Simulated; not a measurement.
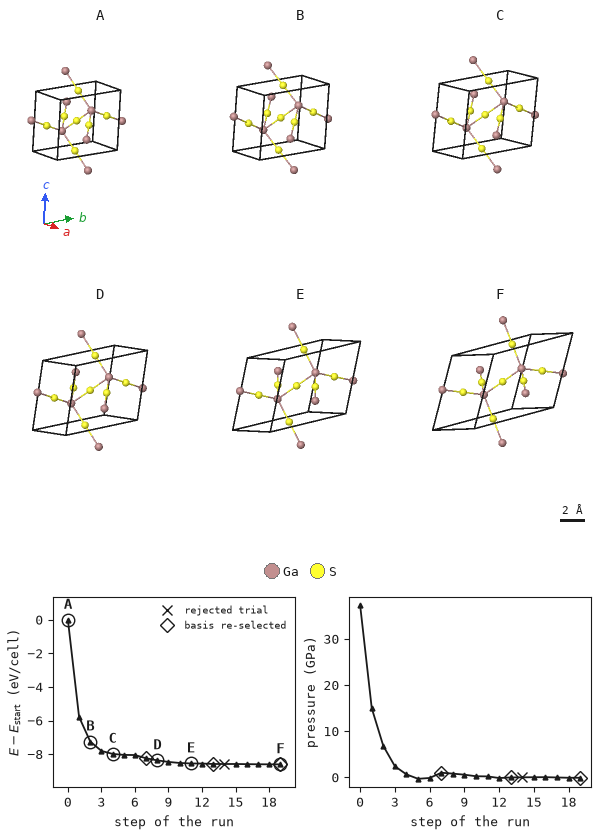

Frames of a relaxation of a crystal of GaS2 (a generated structure, set up in R-3m) (coarse preliminary run), marked on the history of the run. The picture is a ball-and-stick view of the cell of the calculation, seen slightly off an axis.

Computed with DFT PBE, scalar-relativistic, plane waves, PAW.

Input file:
```yaml
crystal:
  lattice:
    - [3.56413843, 2.05775628, 3.53839366]
    - [-3.56413843, 2.05775628, 3.53839366]
    - [0.0, -4.11551257, 3.53839366]
  atoms:
    - { symbol: Ga, position: [0.66680236, 0.66680236, 0.66680236] }
    - { symbol: Ga, position: [0.33319764, 0.33319764, 0.33319764] }
    - { symbol: S, position: [0.5, 0.5, 0.5] }
    - { symbol: S, position: [0.5, 0.5, 0.0] }
    - { symbol: S, position: [0.0, 0.5, 0.5] }
    - { symbol: S, position: [0.5, 0.0, 0.5] }
basis:
  ecutwfc: 420
kpoints:
  mp_grid: { grid: [3, 3, 3] }
hamiltonian:
  xc: pbe
scf:
  occupations: { method: gaussian, width: 0.1 }
  lower_state_search: "off"
output:
  forces: true
  stress: true
  eigenvalues: true
relax:
  adjacent_minimum: "off"
  f_tol: 0.04
  max_steps: 70
  cell: { stress_tol: 0.4 }
```

Run as
```bash
dft run input.yaml --threads 1 --pin off --max-ram 2560MiB --backend cpu --events-out ev --progress --plain --runs-dir out
```

### Describe the path.

The largest moves relative to the cell, 0.54 Å, are those of Ga1 and Ga2. Ga2 goes along [1 1 1]. S stays in place. The volume changes by +78.6 %, with a = b = c 5.427 → 7.124 Å (+31.3 %), α 82.1° → 64.0°, β 82.1° → 64.0°, γ 82.1° → 64.0°. Among the contacts that change: S3–S4 2.714 → 3.562 Å, Ga1–S3 1.771 → 2.278 Å, Ga1–S4 2.058 → 2.245 Å. Bond angles that change, for instance: S3–Ga1–S4 90.0° → 103.9°, S4–Ga1–S5 120.0° → 114.4°. The space group stays R-3m (No. 166). After 15 accepted moves (19 points after the start) the energy has fallen by 8.601 eV per cell of the calculation. Largest force component: 14 eV/Å at the start, 0.021 eV/Å at the end. The pressure goes from 37.29 to −0.06 GPa. The line search rejected the trial step at point 14 of the run, counted from 0. The SCF was repeated 3 times at an unchanged geometry on a basis and grid sized afresh for the cell, which shifted the energy by 0.194 eV per cell of the calculation at most. Energy changes below include the shifts from bases selected anew. From step 0 to 2: Ga atoms move most (0.19 Å), volume +24.4 %, energy −7.243 eV per cell of the calculation. From step 2 to 4: Ga atoms move most (0.05 Å), volume +14.5 %, energy −0.736 eV per cell of the calculation. From step 4 to 8: Ga atoms move most (0.20 Å), volume +7.7 %, energy −0.385 eV per cell of the calculation. From step 8 to 11: Ga atoms move most (0.25 Å), volume +9.4 %, energy −0.184 eV per cell of the calculation. From step 11 to 19: Ga atoms move most (0.23 Å), volume +6.4 %, energy −52.5 meV per cell of the calculation.

| step | E − E(0), meV/atom | largest force component, eV/Å | pressure, GPa | volume, Å³/atom | note |
| --- | --- | --- | --- | --- | --- |
| 0 | 0.00 | 14.0263 | 37.29 | 25.951 |  |
| 1 | -962.99 | 4.2273 | 15.02 | 29.219 |  |
| 2 | -1207.09 | 1.8447 | 6.83 | 32.283 |  |
| 3 | -1300.35 | 0.5012 | 2.43 | 34.971 |  |
| 4 | -1329.76 | 0.1207 | 0.66 | 36.977 |  |
| 5 | -1339.74 | 0.0163 | -0.29 | 38.529 |  |
| 6 | -1341.07 | 0.0101 | -0.11 | 38.504 |  |
| 7 | -1373.34 | 0.0094 | 1.03 | 38.504 | same geometry, new basis |
| 8 | -1393.97 | 0.0227 | 0.84 | 39.827 |  |
| 9 | -1409.52 | 0.1176 | 0.60 | 41.270 |  |
| 10 | -1419.63 | 0.0600 | 0.27 | 42.594 |  |
| 11 | -1424.69 | 0.0205 | 0.23 | 43.576 |  |
| 12 | -1425.38 | 0.0388 | -0.12 | 44.565 |  |
| 13 | -1429.90 | 0.0459 | 0.01 | 44.565 | same geometry, new basis |
| 14 | -1428.86 | 0.2270 | 0.18 | 44.565 | rejected |
| 15 | -1429.94 | 0.0263 | 0.05 | 44.565 |  |
| 16 | -1431.34 | 0.0010 | 0.07 | 44.974 |  |
| 17 | -1432.61 | 0.0090 | 0.00 | 45.677 |  |
| 18 | -1433.23 | 0.0212 | -0.06 | 46.362 |  |
| 19 | -1433.44 | 0.0210 | -0.06 | 46.362 | same geometry, new basis |

Limits of the set-up: the k-point mesh may be coarse for a cell with partly filled bands.

Time and hardware: the PBE cell relaxation behind this (6 atoms in its input) took 53 s on one thread of Intel Xeon Platinum 8488C (Sapphire Rapids), with a peak memory of 0.52 GiB. The host was shared with other jobs. The program was a development build.
